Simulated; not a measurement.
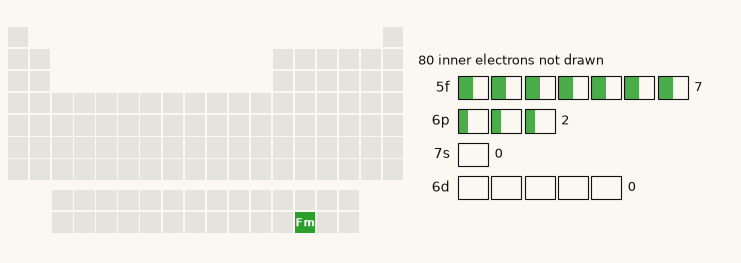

Figure 1. Left, the place of fermium in the periodic table; right, the outer shells as the input fills them: a box for each of the 2l + 1 orbitals, shaded by the share of the shell that is filled, with the electron count at the right.

# Atomic calculation, with input and output: Fm¹¹⁺

System: Fm¹¹⁺ (Z = 100, 89 electrons) in the configuration [Xe] 4f14 5d10 5f7 6s2 6p2 (5f5/2: 6, 5f7/2: 1, 6p1/2: 2).
Method: Dirac Kohn-Sham, PBE, spin-unpolarised, spherical densities, finite nucleus (the in-house radial solver).

Input:
```
Z 100
configuration [Hg] 5f7 6p2 7s0 6d0
relativity Dirac
functional pbe,pbe
spin unpolarised
j_filling energy
nucleus finite rms 5.8852 fm
c 137.035999084
```

Energies in input and log are in hartree, lengths in bohr (the nuclear radius in fm).

Hardware: 1 CPU thread, shared host.

The program's output:
```
1s1/2   1   2.0000       -5230.36181274
2s1/2   1   2.0000       -1014.81528959
2p1/2   1   2.0000        -983.21055603
2p3/2   1   4.0000        -768.37218570
3s1/2   1   2.0000        -267.91342611
3p1/2   1   2.0000        -253.10230504
3p3/2   1   4.0000        -202.52843527
3d3/2   1   4.0000        -179.17470008
3d5/2   1   6.0000        -169.45702497
4s1/2   1   2.0000         -76.45310138
4p1/2   1   2.0000         -69.53226240
4p3/2   1   4.0000         -55.79159581
4d3/2   1   4.0000         -44.85257512
4d5/2   1   6.0000         -42.41153414
4f5/2   1   6.0000         -28.00413675
4f7/2   1   8.0000         -27.32536105
5s1/2   1   2.0000         -22.74807548
5p1/2   1   2.0000         -19.87199302
5p3/2   1   4.0000         -16.26747330
5d3/2   1   4.0000         -12.01573306
5d5/2   1   6.0000         -11.46636590
5f5/2   1   6.0000          -6.62397636
5f7/2   1   1.0000          -6.52268217
6s1/2   1   2.0000          -8.27192497
6p1/2   1   2.0000          -7.25596563
6p3/2   1   0.0000          -6.38895927
7s1/2   1   0.0000          -4.26443069
6d3/2   1   0.0000          -4.98228948
6d5/2   1   0.0000          -4.85848782
Etot -34848.62614064253
Ekin 44862.91561039912
Encl -91381.59970661232
Eh 12223.662245904474
Exc -553.6042903338032
err 9.918732521759476e-10
it 15
```

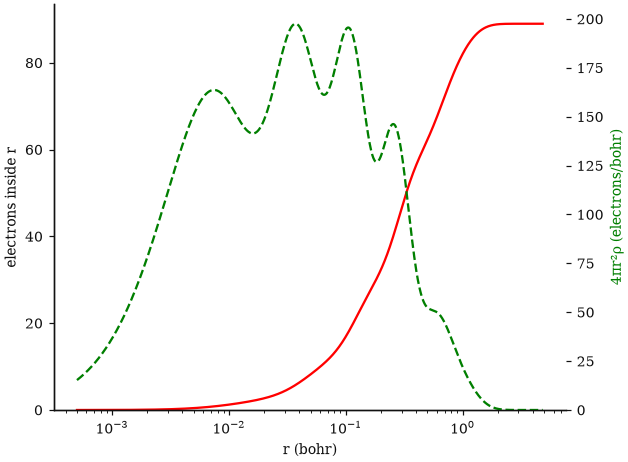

Figure 2. The number of electrons inside radius r (solid) and the radial density 4πr²ρ (dashed). The count levels off at 89 electrons. Half of them lie within 0.286 bohr, 90 % within 0.921 bohr and 99 % within 1.56 bohr. The radial density has minima at 0.0160, 0.0654 and 0.184 bohr, where the count stands at 2.1, 10.8 and 30.3; these part the shells that the density resolves.

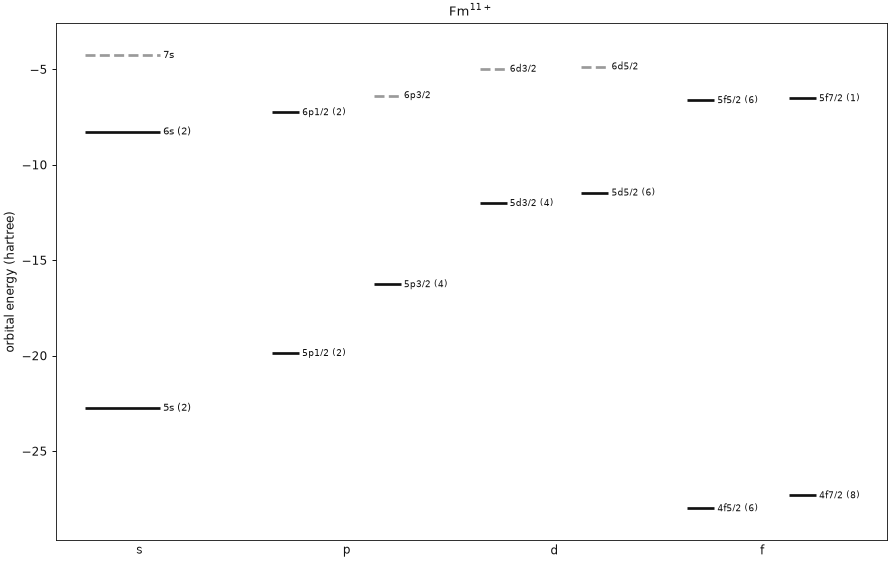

Figure 3. The outer levels are drawn by angular momentum (occupations in brackets, the lower j at the left of each column, empty levels dashed). The highest occupied level is 5f7/2 at −6.52 hartree. The highest 6 occupied levels, from the top down, are 5f7/2 (−6.52 hartree), 5f5/2 (−6.62 hartree), 6p1/2 (−7.26 hartree), 6s (−8.27 hartree), 5d5/2 (−11.47 hartree), 5d3/2 (−12.02 hartree). The lowest empty level drawn is 6p3/2 at −6.39 hartree. Spin-orbit splittings: 6d 0.124 hartree, 5f 0.101 hartree, 6p 0.867 hartree, 5d 0.549 hartree.

Results in brief:

```
                       quantity                value
                        outcome            converged
                   total energy  −34848.6261 hartree
                 kinetic energy   44862.9156 hartree
        electron–nucleus energy  −91381.5997 hartree
                 Hartree energy   12223.6622 hartree
    exchange–correlation energy  −553.604290 hartree
radius at density 0.001 e/bohr³            2.43 bohr
                 SCF iterations                   15
```

Cost: the run behind this needed 0.21 s (wall time) on one thread (processor not recorded).
